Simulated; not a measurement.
# BClFH: molecular dynamics

Aim: follow the molecule's vibrations and see whether its bonds hold. The start is relaxed first. Runs: 250 steps of 0.5 fs at constant energy, with velocities drawn for 500 K; 250 steps of 1 fs under a Nosé-Hoover thermostat at 500 K. SMILES of the start: FBCl.

Method: RHF/6-31G*.

### 1 The system as given

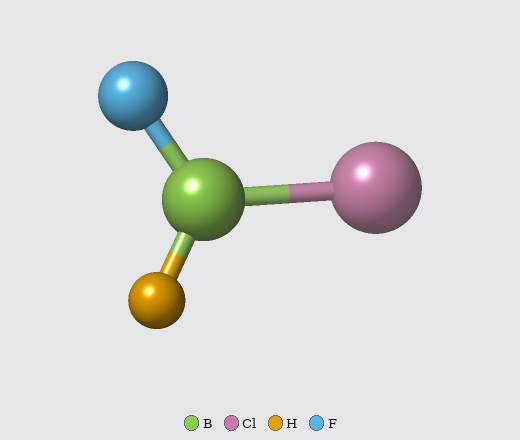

Start, viewed from a chosen angle; boron green, chlorine pink, hydrogen amber, fluorine blue.

Coordinates:

```xyz
4

B     0.0000    0.0000    0.0000
Cl    0.0000    0.0000    1.8600
H     1.0305    0.0000   -0.5950
F    -1.1431    0.0000   -0.6600
```

### 2 Preparing the start

Contents of input.yaml:

```yaml
crystal:
  periodic: [false, false, false]
  atoms:
    - { symbol: B, position_ang: [0.0, 0.0, 0.0] }
    - { symbol: Cl, position_ang: [0.0, 0.0, 1.86] }
    - { symbol: H, position_ang: [1.0305, 0.0, -0.595] }
    - { symbol: F, position_ang: [-1.1431, 0.0, -0.66] }
basis:
  gaussian: { orbitals: "6-31G*" }
hamiltonian:
  xc: hf
relax:
  f_tol: 0.02
  max_steps: 40
output:
  orbitals: {}
```

The run is started by

```console
$ dft run input.yaml --threads 1 --pin off --max-ram 2048MiB --backend cpu --events-out ev --progress --plain --runs-dir out
```

Output, shortened:

```text
Warning: RAYON_NUM_THREADS=1 ignored (pool sized by the plan → 1); use --threads N
[...]
Functional definition: HF
[...]
522 factors; integrals over basis functions are off by at most 4.1e-4 eV
[...]
mean field -15899.00359718 eV, -584.2776054647 hartree, gradient 5.2e-5 eV, S^2 0.000000; 0 other end points of the search recorded, 0 dependent functions left out
[...]
reference -15899.00359718 eV, -584.2776054647 hartree; 16, 16 occupied and 35, 35 virtual orbitals, 522 factors
relax step   1: F+E_penalty+E_count = -15899.00359718 eV  Δ(F+E_penalty+E_count) = +0.000e0 eV  max|allowed force component| = 2.179e0 eV/Å  Δτ_max = 0.0000 Å  (25 SCF iters, accepted)
[...]
relax step   4: F+E_penalty+E_count = -15899.14490008 eV  Δ(F+E_penalty+E_count) = -6.732e-4 eV  max|allowed force component| = 6.896e-2 eV/Å  Δτ_max = 0.0037 Å  (25 SCF iters, accepted)
[...]
relax step   5: F+E_penalty+E_count = -15899.14499985 eV  Δ(F+E_penalty+E_count) = -9.977e-5 eV  max|allowed force component| = 1.453e-2 eV/Å  Δτ_max = 0.0023 Å  (24 SCF iters, accepted)
522 factors; integrals over basis functions are off by at most 3.8e-4 eV
mean field -15899.14499985 eV, -584.2828019170 hartree, gradient 2.7e-5 eV, S^2 0.000000; 1 other end points of the search recorded, 0 dependent functions left out
[...]
reference -15899.14499985 eV, -584.2828019170 hartree; 16, 16 occupied and 35, 35 virtual orbitals, 522 factors
Total energy: -15899.14499985 eV, -584.2828019170 hartree
Atom 0 at     0.003872     0.000000     0.019432 Å, force    -0.014529     0.000000    -0.009702 eV/Å
Atom 1 at    -0.008871    -0.000000     1.773918 Å, force    -0.004997    -0.000000     0.006659 eV/Å
Atom 2 at     1.023900    -0.000000    -0.569526 Å, force     0.012282    -0.000000    -0.007927 eV/Å
Atom 3 at    -1.131501    -0.000000    -0.618823 Å, force     0.007245    -0.000000     0.010970 eV/Å
Dipole moment:     0.156973    -0.000000    -0.167612 e Å
```

It took 1.4 s on 1 thread of AMD EPYC 9R45 (Zen 5), shared host; peak memory 0.13 GiB.

Step by step:

| step | energy from step 1 (eV) | largest force component (eV/Å) |
| --- | --- | --- |
| 1 | 0.0000 | 2.1792 |
| 2 | -0.1184 | 0.9806 |
| 3 | -0.1406 | 0.1318 |
| 4 | -0.1413 | 0.0690 |
| 5 | -0.1414 | 0.0145 |

Step 1 is the start.

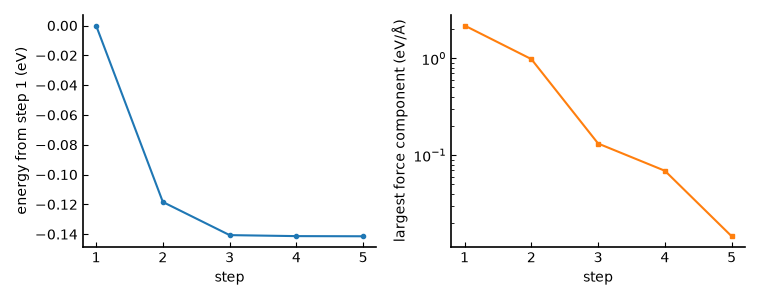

How energy and force went from step to step.

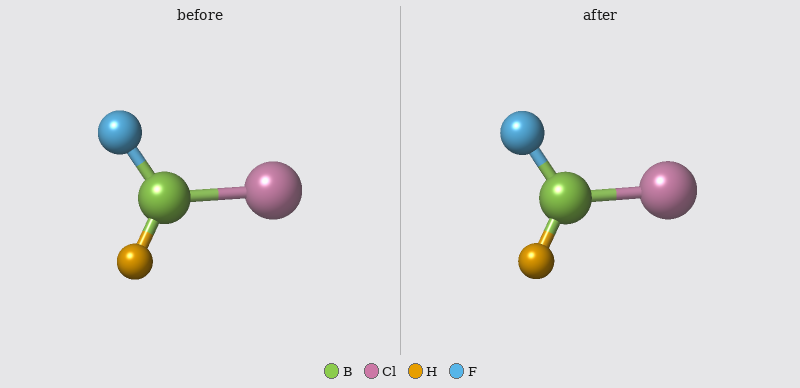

The structure before (left) and after (right), drawn at the same scale.

After: Bond lengths: B1–Cl2 1.755 Å, B1–H3 1.178 Å, B1–F4 1.302 Å. Angles: Cl2–B1–H3 120.4°, Cl2–B1–F4 118.9°, H3–B1–F4 120.7°.

### 3 Run 1

250 steps of 0.5 fs at constant energy, with velocities drawn for 500 K, from the relaxed start. H is given a mass of 2.014 u.

Contents of input.yaml:

```yaml
crystal:
  periodic: [false, false, false]
  atoms:
    - { symbol: B, position_ang: [0.003872, 0.0, 0.019432] }
    - { symbol: Cl, position_ang: [-0.008871, 0.0, 1.773918] }
    - { symbol: H, position_ang: [1.0239, 0.0, -0.569526] }
    - { symbol: F, position_ang: [-1.131501, 0.0, -0.618823] }
basis:
  gaussian: { orbitals: "6-31G*" }
hamiltonian:
  xc: hf
md:
  timestep: 0.5
  n_steps: 250
  ensemble: nve
  temperature: 500.0
  initial_velocities: maxwell_boltzmann
  seed: 587993
  masses: [{ species: H, mass: 2.014 }]
```

The run is started by

```console
$ dft run input.yaml --threads 1 --pin off --max-ram 2048MiB --backend cpu --events-out ev --progress --plain --runs-dir out
```

Output, shortened:

```text
Warning: RAYON_NUM_THREADS=1 ignored (pool sized by the plan → 1); use --threads N
[...]
[... 1 set-up line as earlier in the session ...]
[...]
521 factors; integrals over basis functions are off by at most 3.8e-4 eV
[...]
mean field -15899.14499661 eV, -584.2828017978 hartree, gradient 1.7e-5 eV, S^2 0.000000; 0 other end points of the search recorded, 0 dependent functions left out
[...]
reference -15899.14499661 eV, -584.2828017978 hartree; 16, 16 occupied and 35, 35 virtual orbitals, 521 factors
md step     0: t =     0.00 fs  T =   500.0 K  F+E_penalty+E_count = -15899.14499661 eV  E_kin = 0.129260 eV  conserved = -15899.01573661 eV  (30 SCF iters)
[...]
md step    19: t =     9.50 fs  T =   176.1 K  F+E_penalty+E_count = -15899.06099634 eV  E_kin = 0.045516 eV  conserved = -15899.01548050 eV  (23 SCF iters)
[...]
md step    38: t =    19.00 fs  T =   112.7 K  F+E_penalty+E_count = -15899.04450534 eV  E_kin = 0.029132 eV  conserved = -15899.01537328 eV  (24 SCF iters)
[...]
md step    57: t =    28.50 fs  T =   117.4 K  F+E_penalty+E_count = -15899.04575709 eV  E_kin = 0.030361 eV  conserved = -15899.01539612 eV  (24 SCF iters)
[...]
md step    74: t =    37.00 fs  T =   449.1 K  F+E_penalty+E_count = -15899.13179268 eV  E_kin = 0.116103 eV  conserved = -15899.01568991 eV  (23 SCF iters)
md step    75: t =    37.50 fs  T =   438.5 K  F+E_penalty+E_count = -15899.12905788 eV  E_kin = 0.113360 eV  conserved = -15899.01569759 eV  (23 SCF iters)
```

### 4 The log goes on: dynamics from the start

The log, continued, shortened:

```text
md step    76: t =    38.00 fs  T =   418.3 K  F+E_penalty+E_count = -15899.12382404 eV  E_kin = 0.108132 eV  conserved = -15899.01569194 eV  (23 SCF iters)
[...]
md step   100: t =    50.00 fs  T =   317.8 K  F+E_penalty+E_count = -15899.09772677 eV  E_kin = 0.082165 eV  conserved = -15899.01556205 eV  (23 SCF iters)
[...]
md step   124: t =    62.00 fs  T =   286.3 K  F+E_penalty+E_count = -15899.08969303 eV  E_kin = 0.074010 eV  conserved = -15899.01568302 eV  (23 SCF iters)
[...]
md step   148: t =    74.00 fs  T =   334.5 K  F+E_penalty+E_count = -15899.10205337 eV  E_kin = 0.086477 eV  conserved = -15899.01557650 eV  (23 SCF iters)
[...]
md step   170: t =    85.00 fs  T =   466.4 K  F+E_penalty+E_count = -15899.13628951 eV  E_kin = 0.120564 eV  conserved = -15899.01572576 eV  (23 SCF iters)
md step   171: t =    85.50 fs  T =   467.6 K  F+E_penalty+E_count = -15899.13661536 eV  E_kin = 0.120879 eV  conserved = -15899.01573660 eV  (23 SCF iters)
```

### 5 The log goes on: dynamics from the start

The log, continued, shortened:

```text
md step   172: t =    86.00 fs  T =   456.7 K  F+E_penalty+E_count = -15899.13379542 eV  E_kin = 0.118063 eV  conserved = -15899.01573204 eV  (23 SCF iters)
[...]
md step   191: t =    95.50 fs  T =   273.8 K  F+E_penalty+E_count = -15899.08643155 eV  E_kin = 0.070791 eV  conserved = -15899.01564060 eV  (23 SCF iters)
[...]
md step   210: t =   105.00 fs  T =   207.2 K  F+E_penalty+E_count = -15899.06904965 eV  E_kin = 0.053561 eV  conserved = -15899.01548824 eV  (23 SCF iters)
[...]
md step   229: t =   114.50 fs  T =   108.8 K  F+E_penalty+E_count = -15899.04347252 eV  E_kin = 0.028114 eV  conserved = -15899.01535840 eV  (24 SCF iters)
[...]
md step   248: t =   124.00 fs  T =   295.7 K  F+E_penalty+E_count = -15899.09195709 eV  E_kin = 0.076440 eV  conserved = -15899.01551670 eV  (23 SCF iters)
md step   249: t =   124.50 fs  T =   262.7 K  F+E_penalty+E_count = -15899.08339411 eV  E_kin = 0.067906 eV  conserved = -15899.01548762 eV  (23 SCF iters)
[...]
md step   250: t =   125.00 fs  T =   232.1 K  F+E_penalty+E_count = -15899.07545208 eV  E_kin = 0.059990 eV  conserved = -15899.01546185 eV  (30 SCF iters)
Total energy: -15899.07545208 eV, -584.2802460837 hartree
Atom 0 at     0.010005     0.006687     0.054419 Å, force    -1.342835    -0.160624    -1.983432 eV/Å
Atom 1 at    -0.002963    -0.000857     1.777895 Å, force    -0.129185     0.037164     0.521021 eV/Å
Atom 2 at     1.021581    -0.012568    -0.562842 Å, force    -0.107367     0.061953     0.199788 eV/Å
Atom 3 at    -1.145769    -0.000873    -0.646859 Å, force     1.579387     0.061506     1.262623 eV/Å
Dipole moment:     0.191327     0.007695    -0.071209 e Å
```

Wall time 45 s (1 thread of AMD EPYC 9R45 (Zen 5), shared host); peak memory 0.1 GiB.

### 6 Frames and traces

The trajectory, every 10 steps (energies from step 0):

| time (fs) | T (K) | potential energy change (meV/atom) | total energy change (meV/atom) |
| --- | --- | --- | --- |
| 0.0 | 500 | 0.0 | 0.00 |
| 5.0 | 181 | 20.7 | 0.08 |
| 10.0 | 199 | 19.5 | 0.06 |
| 15.0 | 300 | 13.0 | 0.02 |
| 20.0 | 133 | 23.8 | 0.08 |
| 25.0 | 308 | 12.4 | 0.02 |
| 30.0 | 122 | 24.5 | 0.08 |
| 35.0 | 410 | 5.9 | 0.03 |
| 40.0 | 264 | 15.3 | 0.05 |
| 45.0 | 249 | 16.3 | 0.05 |
| 50.0 | 318 | 11.8 | 0.04 |
| 55.0 | 113 | 25.1 | 0.07 |
| 60.0 | 283 | 14.1 | 0.02 |
| 65.0 | 120 | 24.6 | 0.08 |
| 70.0 | 347 | 9.9 | 0.02 |
| 75.0 | 277 | 14.5 | 0.05 |
| 80.0 | 156 | 22.3 | 0.08 |
| 85.0 | 466 | 2.2 | 0.00 |
| 90.0 | 156 | 22.3 | 0.09 |
| 95.0 | 265 | 15.2 | 0.02 |
| 100.0 | 145 | 23.0 | 0.06 |
| 105.0 | 207 | 19.0 | 0.06 |
| 110.0 | 366 | 8.7 | 0.02 |
| 115.0 | 115 | 24.9 | 0.09 |
| 120.0 | 434 | 4.3 | 0.01 |
| 125.0 | 232 | 17.4 | 0.07 |

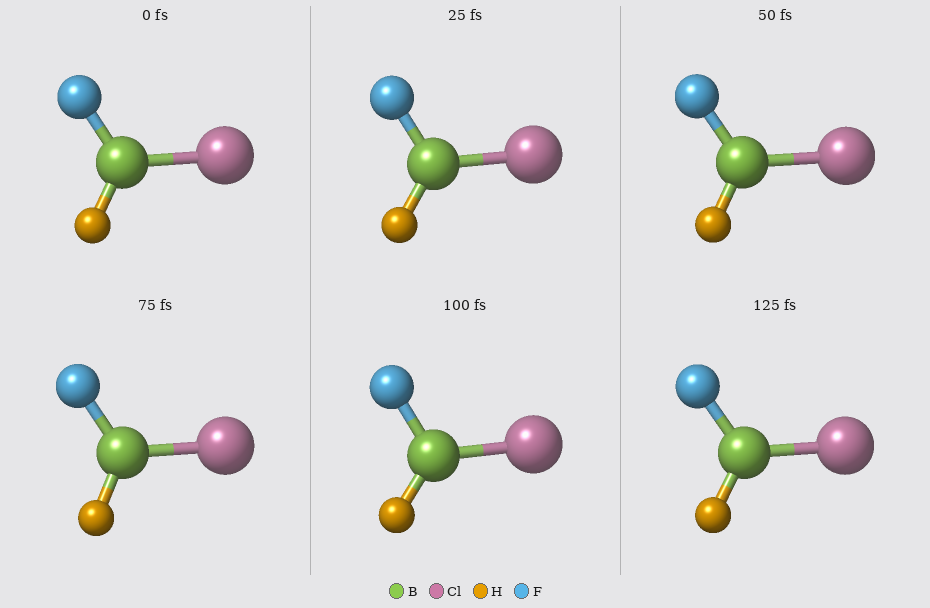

Six frames of the run, seen from a chosen angle. Sticks join atoms within a bonding distance in each frame.

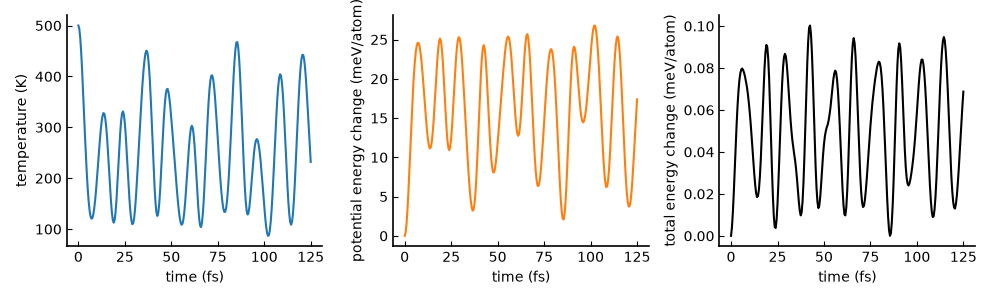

Time series of the run, each on its own scale.

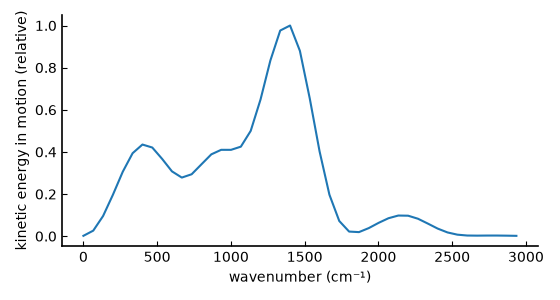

Power spectrum of the mass-weighted velocities; a run of 125 fs resolves no finer than about 530 cm⁻¹.

Maxima of the velocity power spectrum (cm⁻¹, relative height; resolution about 530 cm⁻¹): 400 (44), 930 (41), 1400 (100), 2130 (10).

(Continued in part 2 of 2.)
